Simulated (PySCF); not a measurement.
# C2HS (SMILES [CH]=C=S): UPBE0/STO-3G

What is the vertical doublet–quartet gap of C2HS at UPBE0/STO-3G? 

Program for the calculation: PySCF 2.14.0.

7 further runs of the same task are left out: 1 that didn't finish, 6 set aside as unsound or not needed.

**1. The molecule**

C2HS has 4 atoms, charge 0, and is taken as a doublet. As SMILES, `[CH]=C=S`. Geometry: relaxed at GFN2-xTB.

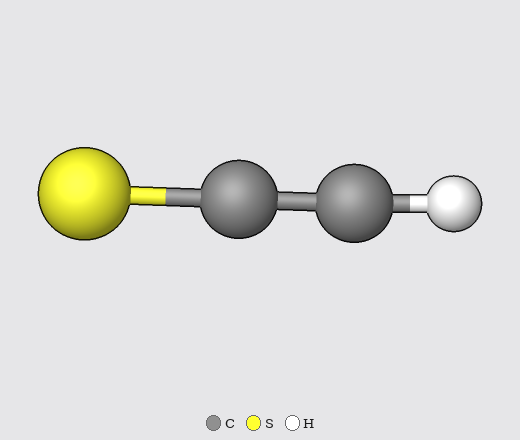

The structure, seen from a chosen angle (carbon grey, sulfur yellow, hydrogen white).

**2. The energy at UPBE0/STO-3G**

job.py

```python
# [CH]=C=S
from pyscf import gto, dft

molecule = gto.M(
    atom='''
C       -0.332660       0.586060      -0.336580
C        0.202990      -0.370140       0.193190
S        0.912210      -1.646090       0.911530
H       -0.782530       1.430180      -0.768140
''',
    basis='sto-3g',
    spin=1,
    max_memory=1860,
    verbose=3,
)

mf = dft.UKS(molecule)
mf.xc = 'pbe0'
mf.grids.level = 5
mf.conv_tol = 1e-10
mf.kernel()
if not mf.converged:
    mf = mf.newton().run(mf.mo_coeff, mf.mo_occ)

e_tot = mf.e_tot
print('E = %.10f Eh' % e_tot)
```

Run with:

```sh
$ OMP_NUM_THREADS=1 python job.py
```

The program printed:

```text
converged SCF energy = -469.312949061158  <S^2> = 0.77041624  2S+1 = 2.0203131
E = -469.3129490612 Eh
```

Run time: 4.8 s. Hardware: 1 thread of Arm Neoverse V1, shared host; peak memory 0.21 GiB.

**3. The quartet at the same level**

mol.xyz

```xyz
4

C     -0.332660     0.586060    -0.336580
C      0.202990    -0.370140     0.193190
S      0.912210    -1.646090     0.911530
H     -0.782530     1.430180    -0.768140
```

calc.py

```python
from pyscf import gto, dft

mol = gto.Mole()
mol.atom = 'mol.xyz'
mol.charge = 0
mol.verbose = 3
mol.max_memory = 1860
mol.spin = 3
mol.basis = 'sto-3g'
mol.build()

calc0 = dft.UKS(mol, xc='pbe0')
calc0.conv_tol = 1e-10
calc0.grids.level = 5
calc0.kernel()
if not calc0.converged:
    calc0 = calc0.newton().run(calc0.mo_coeff, calc0.mo_occ)

etot = calc0.e_tot
print('E = %.10f Eh' % etot)
```

Run with:

```sh
$ OMP_NUM_THREADS=1 python calc.py
```

The program printed:

```text
WARN: HOMO 0.0926543803765792 >= LUMO -0.205774053876481

WARN: HOMO 0.162054630717713 >= LUMO -0.0238940240415957

WARN: HOMO 0.0821937394914503 >= LUMO -0.0381183229776672

WARN: HOMO 0.0807637393037928 >= LUMO -0.0391403178845124

WARN: HOMO 0.0803468365706546 >= LUMO -0.036389036595321

WARN: HOMO 0.0794057224411944 >= LUMO -0.0350771242065517

WARN: HOMO 0.0787269085557842 >= LUMO -0.0350414951118168

WARN: HOMO 0.0786248973947679 >= LUMO -0.0349610997452736

WARN: HOMO 0.0785666303100903 >= LUMO -0.0349636870577466

WARN: HOMO 0.0785567471068487 >= LUMO -0.0349634726606776

WARN: HOMO 0.0785554488207627 >= LUMO -0.0349643979122698

WARN: HOMO 0.0785549436094446 >= LUMO -0.034964505301476

WARN: HOMO 0.0785547625147931 >= LUMO -0.0349644704668082

WARN: HOMO 0.0785548885524165 >= LUMO -0.0349644670424698

WARN: HOMO 0.0785528624859815 >= LUMO -0.0349648566238503

WARN: HOMO 0.0784816824961707 >= LUMO -0.0349730515834943

WARN: HOMO 0.0785091455365308 >= LUMO -0.0349692028290773

WARN: HOMO 0.0784987370005847 >= LUMO -0.0349705908782705

WARN: HOMO 0.078460973161905 >= LUMO -0.0349745496153633

WARN: HOMO 0.0784338652404564 >= LUMO -0.0349776780802109

WARN: HOMO 0.0784551084656024 >= LUMO -0.0349753153369881

WARN: HOMO 0.078544952150039 >= LUMO -0.0349655268143001

WARN: HOMO 0.0784801664732262 >= LUMO -0.034972870889606

WARN: HOMO 0.0785610076262926 >= LUMO -0.0349637320517469

WARN: HOMO 0.0785393014184212 >= LUMO -0.0349661891476454

WARN: HOMO 0.0785547276951819 >= LUMO -0.0349644714118469

WARN: HOMO 0.0785538841932607 >= LUMO -0.0349645595874

WARN: HOMO 0.0785537983630817 >= LUMO -0.0349645770264493

converged SCF energy = -469.094395246791  <S^2> = 3.7725706  2S+1 = 4.0112694
E = -469.0943952468 Eh
```

Wall time 9.3 s (1 thread of Arm Neoverse V1, shared host); peak memory 0.21 GiB.

**4. Results**

Level: UPBE0/STO-3G.

| quantity | value |
| --- | --- |
| doublet: total energy | -469.31295 Eh |
| doublet: dipole moment | 0.23 D |
| doublet: HOMO energy (highest over α and β) | -3.54 eV |
| doublet: LUMO energy (lowest over α and β) | -0.99 eV |
| doublet: ⟨S²⟩ | 0.770 |
| quartet: total energy | -469.09440 Eh |
| quartet: dipole moment | 0.38 D |
| quartet: ⟨S²⟩ | 3.773 |
| vertical energy of the quartet above the doublet | 5.947 eV |

In words: At this shape the quartet lies 5.95 eV (137 kcal/mol) above the doublet. In a minimal basis such a difference can be off by several eV, whatever the method. Mulliken charges (quartet) run from -0.28 on C2 to +0.26 on S3; they depend strongly on the basis.
